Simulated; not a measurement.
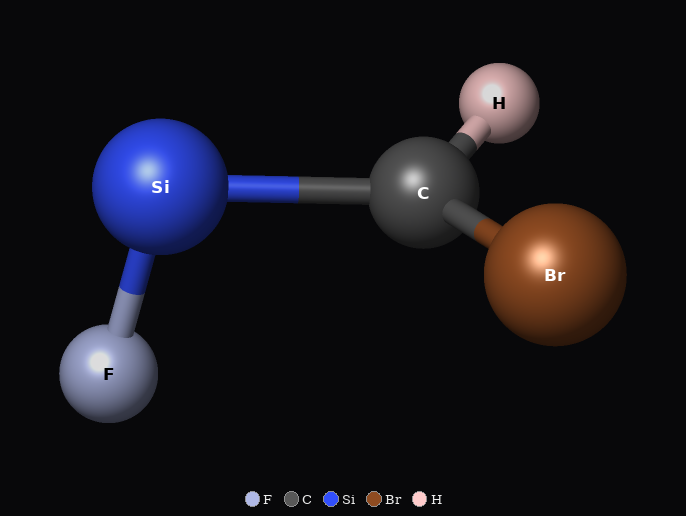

The species has charge +1 and is a spin singlet. The geometry was computed by an optimisation with PBE0-D4/def2-TZVP. No frequency run is at hand to confirm it as a minimum. Properties computed with RKS PBE0-D4/def2-TZVPP.

Predict the main results.

The species is CHBrFSi(+).
- HOMO energy (Kohn–Sham orbital): −13.13 eV
- LUMO energy (Kohn–Sham orbital): −10.16 eV
- HOMO–LUMO gap: 2.96 eV

Run time: a run of the PBE0-D4/def2-TZVPP calculation behind this (5 atoms in its input) took 3.2 s of wall time on 2 threads of Intel Xeon Platinum 8259CL. The host was shared, and the program was a development build.
